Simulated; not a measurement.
# Spectral function of the MXene Ti₃C₂Br₂

The MXene sheet Ti₃C₂Br₂, relaxed in the plane (a = 3.252 Å in the plane). On the left, the states along lines of the zone; on the right, cuts at fixed wave vector, each scaled to its own maximum. Calculated with the PBE functional (a plane-wave cutoff of 420 eV and 12 × 12 × 1 k-points). Zero is the Fermi level.

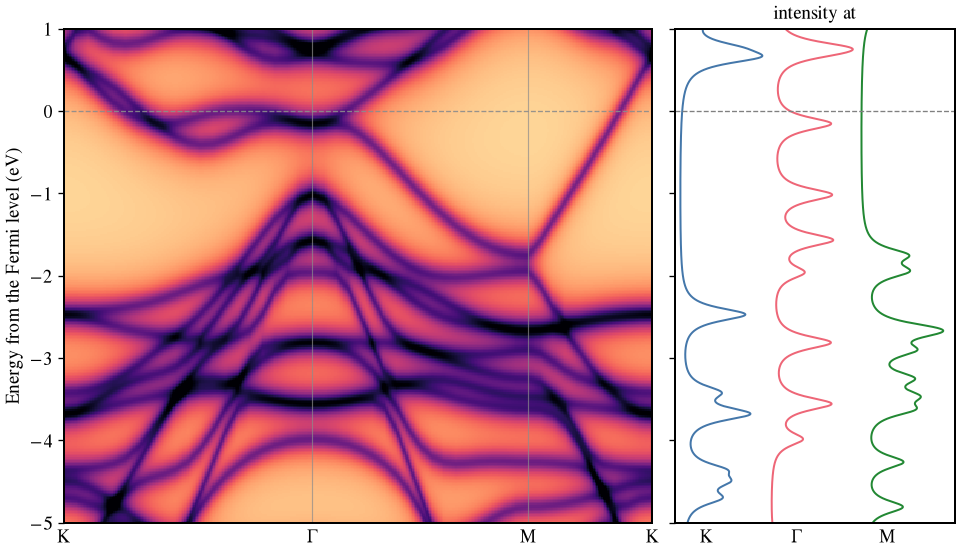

Bands cross the Fermi level on this path, so the sheet is a metal in this calculation. The curve at Γ has its uppermost filled peaks at −0.15, −1.02, −1.57 and −1.96 eV.

For this picture levels are drawn 200 meV wide (full width at half height), and joined by number between the computed points, so a crossing can look like a narrow gap; dark means much weight. No photoemission matrix elements are included. Photoemission itself sees only the part below zero. The run ended without moments. A functional of this kind can miss a magnetic order and the gap that comes with it. Spin–orbit coupling is left out.

Run time: 17 s on 8 threads of Arm Neoverse N1, shared host (SCF, states at listed k-points, fields at the nuclei and DOS, PBE, spin-polarised, Ti3C2Br2, 7 atoms, k-mesh 12×12×1, cutoff 420 eV).
